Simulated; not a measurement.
**GaH3ClO2: nudged elastic band**

GaH3ClO2, multiplicity 2, computed with UKS PBE/def2-SVP.

It belongs to a series of runs on one base structure; here: band between the two ends. Figures and captions count atoms from 1; the log counts them from 0 in places.

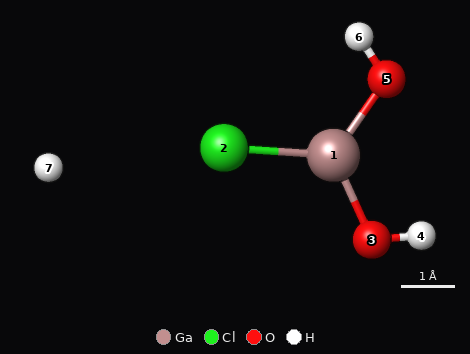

Fig. 1: The input geometry (ball-and-stick view, seen on its broad side; atoms are numbered from 1 in the order of the input). Sticks mark near contacts.

Input
```yaml
crystal:
  periodic: [false, false, false]
  atoms:
    - { symbol: Ga, position_ang: [0.063539, -0.234198, -0.069894] }
    - { symbol: Cl, position_ang: [-0.208581, 0.191303, 2.020192] }
    - { symbol: O, position_ang: [1.727748, -0.295626, -0.720791] }
    - { symbol: H, position_ang: [1.707634, -0.496128, -1.67629] }
    - { symbol: O, position_ang: [-1.33151, -0.525041, -1.160987] }
    - { symbol: H, position_ang: [-2.176897, -0.461474, -0.677211] }
    - { symbol: H, position_ang: [0.008267, 0.022563, 5.408583] }
magnetization:
  spin_polarized: true
  initial_magnetization: 1
basis:
  gaussian: { orbitals: def2-SVP }
hamiltonian:
  xc: pbe
neb:
  order_check: false
  images: 7
  f_tol: 0.05
  max_iterations: 60
  final_atoms:
    - { symbol: Ga, position_ang: [0.43132394, -1.04039831, 0.25147356] }
    - { symbol: Cl, position_ang: [0.73886026, -0.68174798, 2.48077933] }
    - { symbol: O, position_ang: [1.29060915, 0.12473068, -0.87095252] }
    - { symbol: H, position_ang: [2.04449792, -0.31045383, -1.31320099] }
    - { symbol: O, position_ang: [-1.37300617, 0.17954081, 0.53972026] }
    - { symbol: H, position_ang: [-2.17823678, -0.37638859, 0.53543303] }
    - { symbol: H, position_ang: [-1.16384832, 0.30611622, 1.50034933] }
  initial_path:
    images:
      - { positions_ang: [[0.063539, -0.234198, -0.069894], [-0.208581, 0.191303, 2.020192], [1.727748, -0.295626, -0.720791], [1.707634, -0.496128, -1.67629], [-1.33151, -0.525041, -1.160987], [-2.176897, -0.461474, -0.677211], [0.008267, 0.022563, 5.408583]] }
      - { positions_ang: [[0.0470239, -0.17550654, -0.05237912], [-0.15817739, 0.14333645, 2.13768432], [1.68307221, -0.21647576, -0.76360747], [1.7460952, -0.60382246, -1.51892499], [-1.38635553, -0.39853729, -1.09514252], [-2.14517167, -0.56418721, -0.68050508], [0.00371328, 0.01659181, 5.09647686]] }
      - { positions_ang: [[0.0305088, -0.11681508, -0.03486425], [-0.10777378, 0.0953699, 2.25517664], [1.63839642, -0.13732553, -0.80642394], [1.7845564, -0.71151691, -1.36155997], [-1.44120106, -0.27203358, -1.02929804], [-2.11344633, -0.66690041, -0.68379917], [-0.00084043, 0.01062061, 4.78437072]] }
      - { positions_ang: [[0.0139937, -0.05812361, -0.01734937], [-0.05737018, 0.04740335, 2.37266896], [1.59372062, -0.05817529, -0.84924041], [1.8230176, -0.81921137, -1.20419496], [-1.49604659, -0.14552987, -0.96345356], [-2.081721, -0.76961362, -0.68709325], [-0.00539415, 0.00464942, 4.47226458]] }
      - { positions_ang: [[-0.0025214, 0.00056785, 0.0001655], [-0.00696657, -0.0005632, 2.49016128], [1.54904483, 0.02097494, -0.89205687], [1.86147879, -0.92690583, -1.04682994], [-1.55089212, -0.01902616, -0.89760908], [-2.04999567, -0.87232683, -0.69038733], [-0.00994786, -0.00132178, 4.16015845]] }
      - { positions_ang: [[0.10593993, -0.25967369, 0.06299252], [0.17949014, -0.1708594, 2.48781579], [1.48443591, 0.04691388, -0.88678079], [1.90723357, -0.77279283, -1.1134227], [-1.50642063, 0.03061559, -0.53827675], [-2.08205594, -0.74834227, -0.38393224], [-0.29842298, 0.07553772, 3.49520617]] }
      - { positions_ang: [[0.21440127, -0.51991523, 0.12581953], [0.36594684, -0.34115559, 2.4854703], [1.41982699, 0.07285281, -0.8815047], [1.95298836, -0.61867983, -1.18001546], [-1.46194914, 0.08025733, -0.17894441], [-2.11411622, -0.62435771, -0.07747715], [-0.58689809, 0.15239722, 2.83025389]] }
      - { positions_ang: [[0.32286261, -0.78015677, 0.18864655], [0.55240355, -0.51145179, 2.48312481], [1.35521807, 0.09879175, -0.87622861], [1.99874314, -0.46456683, -1.24660822], [-1.41747766, 0.12989907, 0.18038792], [-2.1461765, -0.50037315, 0.22897794], [-0.87537321, 0.22925672, 2.16530161]] }
      - { positions_ang: [[0.43132394, -1.04039831, 0.25147356], [0.73886026, -0.68174798, 2.48077933], [1.29060915, 0.12473068, -0.87095252], [2.04449792, -0.31045383, -1.31320099], [-1.37300617, 0.17954081, 0.53972026], [-2.17823678, -0.37638859, 0.53543303], [-1.16384832, 0.30611622, 1.50034933]] }
```

Machine: 4 threads of Arm Neoverse V2, 24 GiB of memory available, shared host.

Launch command:
```bash
dft run input.yaml --threads 4 --pin off --max-ram 5120MiB --backend cpu --events-out ev --progress --plain --runs-dir out
```

What the program printed
```
Engine: dft, aarch64-unknown-linux-gnu
Functional definition: PBE
  parameter kappa = 0.804
  parameter beta = 0.06672455060314922
  exchange = pbe_x(kappa = kappa, mu = beta*pi^2/3)
  correlation = pbe_c(beta = beta)
1010 factors; their error is unknown
mean field evaluation 1: about -69000.1311 eV, gradient 6.0e1 eV
mean field evaluation 2: about -68885.1735 eV, gradient 1.6e2 eV
mean field evaluation 4: about -69011.6099 eV, gradient 1.6e1 eV
mean field evaluation 8: about -69012.7148 eV, gradient 1.5e-1 eV
mean field evaluation 16: about -69012.6708 eV, gradient 1.8e-4 eV
mean field -69012.67083267 eV, -2536.1688746323 hartree, gradient 4.2e-5 eV, S^2 0.750004; 0 other end points of the search recorded, 0 dependent functions left out
the calculation of the forces begins
reference -69012.67088082 eV, -2536.1688764017 hartree; 34, 33 occupied and 59, 60 virtual orbitals, 1010 factors
1010 factors; their error is unknown
mean field evaluation 32: about -69014.1485 eV, gradient 1.0e-3 eV
mean field -69014.14851256 eV, -2536.2231783664 hartree, gradient 1.8e-5 eV, S^2 0.751680; 0 other end points of the search recorded, 0 dependent functions left out
[... from here on the field's lines of each further geometry are left out, up to the last ...]
NEB iter   1: max|band force component| = 1.035e1 eV/Å  barrier→ = 1.7670 eV  barrier← = 3.2446 eV  Δτ_max = 0.2000 Å  (295 SCF iters)
NEB iter   2: max|band force component| = 2.761e0 eV/Å  barrier→ = 0.5271 eV  barrier← = 2.0047 eV  Δτ_max = 0.2000 Å  (230 SCF iters)
NEB iter   3: max|band force component| = 4.134e0 eV/Å  barrier→ = 0.3990 eV  barrier← = 1.8767 eV  Δτ_max = 0.1001 Å  (229 SCF iters)
NEB iter   4: max|band force component| = 1.266e0 eV/Å  barrier→ = 0.3457 eV  barrier← = 1.8234 eV  Δτ_max = 0.1988 Å  (225 SCF iters)
NEB iter   5: max|band force component| = 9.400e-1 eV/Å  barrier→ = 0.2788 eV  barrier← = 1.7565 eV  Δτ_max = 0.1765 Å  (228 SCF iters)
NEB iter   6: max|band force component| = 6.273e-1 eV/Å  barrier→ = 0.1942 eV  barrier← = 1.6718 eV  Δτ_max = 0.1955 Å  (217 SCF iters)
NEB iter   7: max|band force component| = 1.412e0 eV/Å  barrier→ = 0.2407 eV  barrier← = 1.7184 eV  Δτ_max = 0.1023 Å  (219 SCF iters)
NEB iter   8: max|band force component| = 7.230e-1 eV/Å  barrier→ = 0.1813 eV  barrier← = 1.6590 eV  Δτ_max = 0.0985 Å  (214 SCF iters)
NEB iter   9: max|band force component| = 5.334e-1 eV/Å  barrier→ = 0.1645 eV  barrier← = 1.6422 eV  Δτ_max = 0.0998 Å  (208 SCF iters)
NEB iter  10: max|band force component| = 3.677e-1 eV/Å  barrier→ = 0.1534 eV  barrier← = 1.6310 eV  CI = image 2  Δτ_max = 0.0998 Å  (211 SCF iters)
NEB iter  11: max|band force component| = 2.302e-1 eV/Å  barrier→ = 0.1486 eV  barrier← = 1.6263 eV  CI = image 2  Δτ_max = 0.0999 Å  (207 SCF iters)
NEB iter  12: max|band force component| = 2.330e-1 eV/Å  barrier→ = 0.1467 eV  barrier← = 1.6244 eV  CI = image 2  Δτ_max = 0.0501 Å  (210 SCF iters)
NEB iter  13: max|band force component| = 8.354e-2 eV/Å  barrier→ = 0.1458 eV  barrier← = 1.6234 eV  CI = image 2  Δτ_max = 0.0553 Å  (205 SCF iters)
NEB iter  14: max|band force component| = 9.269e-2 eV/Å  barrier→ = 0.1451 eV  barrier← = 1.6228 eV  CI = image 2  Δτ_max = 0.0277 Å  (204 SCF iters)
NEB iter  15: max|band force component| = 1.164e-1 eV/Å  barrier→ = 0.1448 eV  barrier← = 1.6224 eV  CI = image 2  Δτ_max = 0.0138 Å  (208 SCF iters)
the calculation of the forces begins
reference -69013.31241982 eV, -2536.1924525250 hartree; 34, 33 occupied and 59, 60 virtual orbitals, 1010 factors
1010 factors; their error is unknown
mean field evaluation 928: about -68866.1665 eV, gradient 1.6e2 eV
mean field -69012.52622785 eV, -2536.1635605032 hartree, gradient 1.0e-5 eV, S^2 0.750019; 1 other end points of the search recorded, 0 dependent functions left out
the calculation of the forces begins
reference -69012.52627597 eV, -2536.1635622713 hartree; 34, 33 occupied and 59, 60 virtual orbitals, 1010 factors
NEB iter  16: max|band force component| = 3.728e-2 eV/Å  barrier→ = 0.1446 eV  barrier← = 1.6223 eV  CI = image 2  Δτ_max = 0.0000 Å  (425 SCF iters)
```

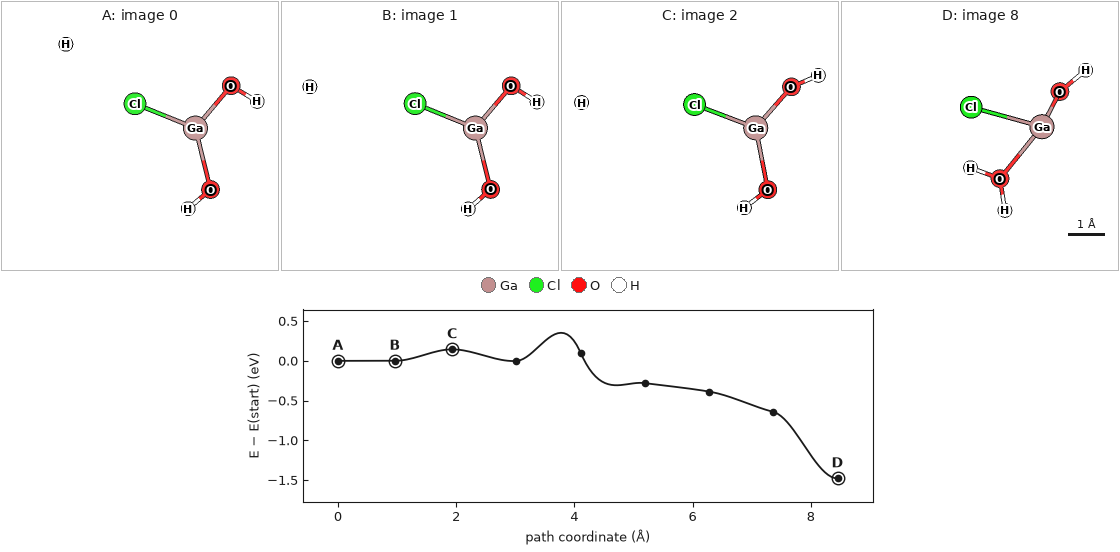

Fig. 2: Images of the last band (counted from 0; ball-and-stick, seen at a tilt) above the energy along the path; the line is a cubic interpolation that uses the forces. The highest image is number 2, 0.145 eV above the start and 1.622 eV above the end (the climbing image); the end lies 1.478 eV below the start. A further maximum stands at image 4, 0.103 eV from the start, so the path isn't one elementary step. The path is 8.45 Å long. The band converged in 16 iterations.

```
Total energy: -69012.52627597 eV, -2536.1635622713 hartree
Atom 0 at     0.126321    -0.286790    -0.122550 Å, force    -0.001054     0.001406    -0.013564 eV/Å
Atom 1 at     0.208660    -0.620589     2.011414 Å, force     0.001930    -0.004645    -0.002836 eV/Å
Atom 2 at     1.603747     0.100415    -1.057338 Å, force     0.006232     0.003113     0.000511 eV/Å
Atom 3 at     2.023403    -0.684694    -1.454366 Å, force    -0.007455    -0.001182     0.003677 eV/Å
Atom 4 at    -1.471851    -0.272787    -0.933023 Å, force     0.000327    -0.001579     0.006353 eV/Å
Atom 5 at    -2.185610    -0.448717    -0.290346 Å, force     0.002135    -0.000157    -0.001937 eV/Å
Atom 6 at    -0.514471     0.414561     4.969810 Å, force    -0.002115     0.003043     0.007796 eV/Å
Dipole moment:    -0.090348    -0.300798    -0.061175 e Å
this run last wrote the band of iteration 16 to [file]
```

The last band as extended XYZ (Å, eV, eV/Å)
```
7
Properties=species:S:1:pos:R:3:forces:R:3 image=0 energy=-69012.67083
Ga    0.0635   -0.2342   -0.0699    0.0010   0.0000  -0.0022
Cl   -0.2086    0.1913    2.0202   -0.0010   0.0000  -0.0013
O     1.7277   -0.2956   -0.7208    0.0016   0.0001   0.0010
H     1.7076   -0.4961   -1.6763   -0.0009   0.0001   0.0013
O    -1.3315   -0.5250   -1.1610   -0.0102   0.0004   0.0049
H    -2.1769   -0.4615   -0.6772    0.0093  -0.0004  -0.0037
H     0.0083    0.0226    5.4086    0.0003  -0.0002   0.0000
7
Properties=species:S:1:pos:R:3:forces:R:3 image=1 energy=-69012.66998
Ga    0.1767   -0.3511   -0.0407    0.0018   0.0023  -0.0081
Cl    0.1327   -0.3248    2.1083   -0.0001  -0.0023   0.0010
O     1.7613   -0.2985   -0.8690   -0.0158  -0.0011   0.0078
H     1.6272   -0.3133   -1.8362    0.0132  -0.0005  -0.0074
O    -1.3256   -0.4224   -1.0192   -0.0077   0.0018  -0.0146
H    -2.1226   -0.4395   -0.4565    0.0100  -0.0019   0.0148
H    -0.4594    0.3509    5.2369   -0.0014   0.0016   0.0065
7
Properties=species:S:1:pos:R:3:forces:R:3 image=2 energy=-69012.52623
Ga    0.1263   -0.2868   -0.1226   -0.0011   0.0014  -0.0136
Cl    0.2087   -0.6206    2.0114    0.0019  -0.0046  -0.0028
O     1.6037    0.1004   -1.0573    0.0062   0.0031   0.0005
H     2.0234   -0.6847   -1.4544   -0.0075  -0.0012   0.0037
O    -1.4719   -0.2728   -0.9330    0.0003  -0.0016   0.0064
H    -2.1856   -0.4487   -0.2903    0.0021  -0.0002  -0.0019
H    -0.5145    0.4146    4.9698   -0.0021   0.0030   0.0078
7
Properties=species:S:1:pos:R:3:forces:R:3 image=3 energy=-69012.67247
Ga    0.0545   -0.3793   -0.1981   -0.0111   0.0101  -0.0062
Cl    0.3584   -0.7557    1.9133    0.0064  -0.0122  -0.0041
O     1.4536   -0.2440   -1.3018    0.0005   0.0214   0.0075
H     2.2886   -0.3049   -0.7995   -0.0176  -0.0197  -0.0211
O    -1.5947   -0.1937   -0.8636    0.0292  -0.0084   0.0159
H    -2.2577   -0.2845   -0.1529    0.0013  -0.0025  -0.0182
H    -0.5126    0.3636    4.5262   -0.0087   0.0114   0.0262
7
Properties=species:S:1:pos:R:3:forces:R:3 image=4 energy=-69012.56748
Ga    0.0813   -0.3390   -0.1722    0.0115  -0.1620  -0.0686
Cl    0.0661   -0.3184    2.5806   -0.5623   0.7041   1.6672
O     1.4873   -0.3734   -1.3335    0.0123   0.0701   0.0902
H     2.3076   -0.3303   -0.8015    0.0172  -0.0271  -0.1190
O    -1.5861   -0.3011   -0.8997    0.0205   0.0481   0.0636
H    -2.2445   -0.2643   -0.1779   -0.0190  -0.0144  -0.0806
H    -0.3214    0.1279    3.9278    0.5197  -0.6189  -1.5528
7
Properties=species:S:1:pos:R:3:forces:R:3 image=5 energy=-69012.95070
Ga    0.0177   -0.8463   -0.3363   -0.0064  -0.0553  -0.0244
Cl    0.2540   -0.5622    2.9104    0.0167  -0.0356   0.0395
O     1.4018    0.0449   -1.1295   -0.0065   0.0410   0.0351
H     2.2554   -0.3839   -0.9300    0.0001  -0.0105  -0.0104
O    -1.5831   -0.0332   -0.6716    0.0032   0.0448   0.0206
H    -2.3156   -0.4994   -0.2268   -0.0029  -0.0221  -0.0117
H    -0.2400    0.4816    3.5073   -0.0043   0.0377  -0.0486
7
Properties=species:S:1:pos:R:3:forces:R:3 image=6 energy=-69013.05682
Ga    0.0185   -0.9457   -0.3092    0.0173  -0.0001  -0.0048
Cl    0.4140   -0.5046    2.8722    0.0096  -0.0035  -0.0041
O     1.3720    0.1031   -0.9457   -0.0073   0.0055   0.0304
H     2.2111   -0.3913   -1.0060    0.0004  -0.0060   0.0006
O    -1.5241    0.0301   -0.1318    0.0119   0.0095   0.0635
H    -2.2886   -0.5598    0.0109   -0.0008   0.0087   0.0183
H    -0.4126    0.4697    2.6332   -0.0310  -0.0141  -0.1039
7
Properties=species:S:1:pos:R:3:forces:R:3 image=7 energy=-69013.31238
Ga    0.1021   -0.9624   -0.1522    0.0266  -0.0118   0.0367
Cl    0.3800   -0.3266    2.7028   -0.0299   0.0361  -0.0389
O     1.3434    0.1002   -0.9553    0.0094   0.0139   0.0033
H     2.1805   -0.3736   -1.1223    0.0000  -0.0065  -0.0065
O    -1.3727    0.0804    0.3725    0.0364   0.0258   0.1124
H    -2.2049   -0.4333    0.3570    0.0268   0.0320   0.0622
H    -0.6382    0.1167    1.9212   -0.0693  -0.0895  -0.1693
7
Properties=species:S:1:pos:R:3:forces:R:3 image=8 energy=-69014.14851
Ga    0.4313   -1.0404    0.2515    0.0054  -0.0017   0.0043
Cl    0.7389   -0.6817    2.4808   -0.0065   0.0008  -0.0070
O     1.2906    0.1247   -0.8710   -0.0003  -0.0046  -0.0004
H     2.0445   -0.3105   -1.3132    0.0017   0.0038  -0.0029
O    -1.3730    0.1795    0.5397   -0.0069  -0.0059   0.0029
H    -2.1782   -0.3764    0.5354    0.0006   0.0023  -0.0058
H    -1.1638    0.3061    1.5003    0.0060   0.0053   0.0089
```

Results in brief

| quantity | value |
| --- | --- |
| outcome | converged |
| highest image above the start | 0.145 eV |
| highest image above the end | 1.622 eV |
| wall time | 2.4 min (CPU time 8.9 min) |
| peak memory | 0.19 GiB |

Whether the highest image is a saddle point, and of what order, was not checked.
